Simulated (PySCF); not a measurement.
Atomic calculation for Md²⁺

System: Md²⁺, configuration 1s2 2s2 2p6 3s2 3p6 3d10 4s2 4p6 4d10 4f14 5s2 5p6 5d10 5f12 6s2 6p6 6d1, multiplicity 4.
Method: unrestricted TPSSh, cc-pVDZ-X2C, spin-free X2C-1e, Gaussian nucleus (PySCF).

## The input
```python
from pyscf import gto, scf, dft, mp, cc
import basis_set_exchange as bse
mol = gto.M(atom="Md 0 0 0", charge=2, spin=3, symmetry="D2h",
            basis=gto.basis.parse(bse.get_basis("cc-pVDZ-X2C", elements=["Md"], fmt="nwchem")),
            nucmod="G")
mf = dft.UKS(mol, xc="TPSSH").sfx2c1e()
mf.irrep_nelec = {'Ag': (13, 12), 'B1g': (3, 3), 'B2g': (3, 3), 'B3g': (3, 3), 'Au': (2, 2), 'B1u': (9, 7), 'B2u': (9, 9), 'B3u': (9, 9)}
mf.kernel()
```

The script is an equivalent of what the driver set up; the driver started from orbitals of its own, so the log can be shorter than this script's would be, and it computed the properties (radii, ⟨L²⟩, response) afterwards. It held the occupations shell by shell, which the script's counts by irreducible representation don't always enforce.

## Output (extracts)
```
damping factor = 0
level_shift factor = 0
DIIS = <class 'pyscf.scf.diis.CDIIS'>
diis_start_cycle = 1
diis_space = 10
diis_damp = 0
SCF conv_tol = 1e-09
SCF conv_tol_grad = None
number electrons alpha = 51  beta = 48
XC functionals = TPSSH
    V. N. Staroverov, G. E. Scuseria, J. Tao, and J. P. Perdew.,  J. Chem. Phys. 119, 12129 (2003)
cycle= 1 E= -35643.6741825982  delta_E= -0.0138  |g|= 0.161  |ddm|= 0.56
cycle= 2 E= -35643.6711918453  delta_E= 0.00299  |g|= 0.251  |ddm|= 0.949
cycle= 3 E= -35643.6765875184  delta_E= -0.0054  |g|= 0.00412  |ddm|= 0.675
cycle= 4 E= -35643.6765954863  delta_E= -7.97e-06  |g|= 0.00339  |ddm|= 0.106
cycle= 5 E= -35643.6765747618  delta_E= 2.07e-05  |g|= 0.000775  |ddm|= 0.0649
cycle= 6 E= -35643.6765744333  delta_E= 3.28e-07  |g|= 0.000115  |ddm|= 0.00758
cycle= 7 E= -35643.6765744349  delta_E= -1.53e-09  |g|= 5.07e-06  |ddm|= 0.000537
cycle= 8 E= -35643.6765744349  delta_E=    0  |g|= 4.67e-06  |ddm|= 0.000174
converged SCF energy = -35643.6765744349  <S^2> = 3.7505764  2S+1 = 4.0002882
```

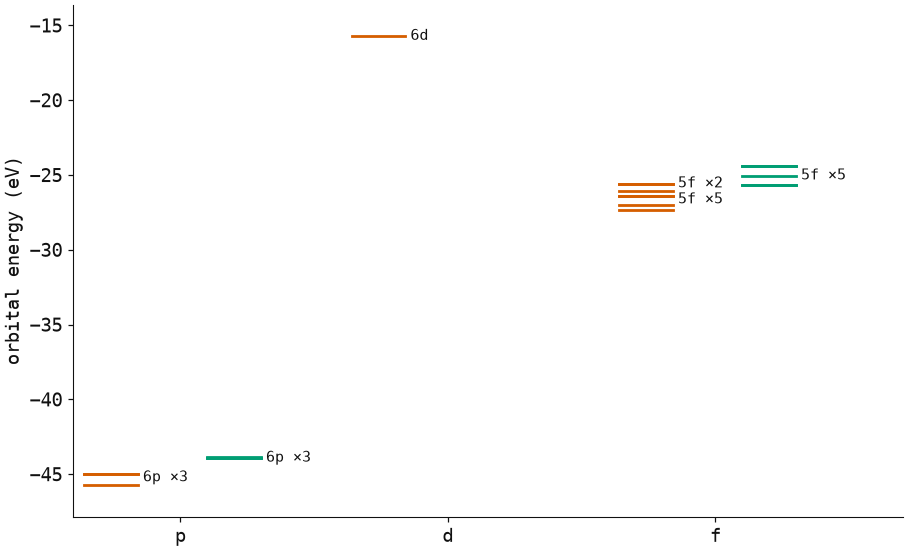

Fig. 1: Orbital energies of the mean field, from the top down to −45.8 eV, by angular momentum, α spin at the left of each column and β at the right; ×n counts the orbitals under one label. Empty levels that the record names by l alone aren't drawn. The highest filled orbital is 6d α at −15.7 eV, the lowest empty one f β at −21.9 eV.

## Results in brief

| quantity | value |
| --- | --- |
| outcome | converged |
| total energy | −35643.6766 hartree |
| ⟨S²⟩ | 3.751 |
| ⟨L²⟩ | 29.98 |
| SCF iterations | 8 |
| hardware | 1 CPU thread, shared host |
| CPU time | 16 s (integrals apart) |

## Notes

The driver held the occupations shell by shell, and empty s levels lie below the filled 6d. The script shown fixes the counts by irreducible representation only, so by itself it can fall to another configuration. This is not the ground configuration of the species. ⟨L²⟩ departs from that of the intended term, so the determinant mixes terms.
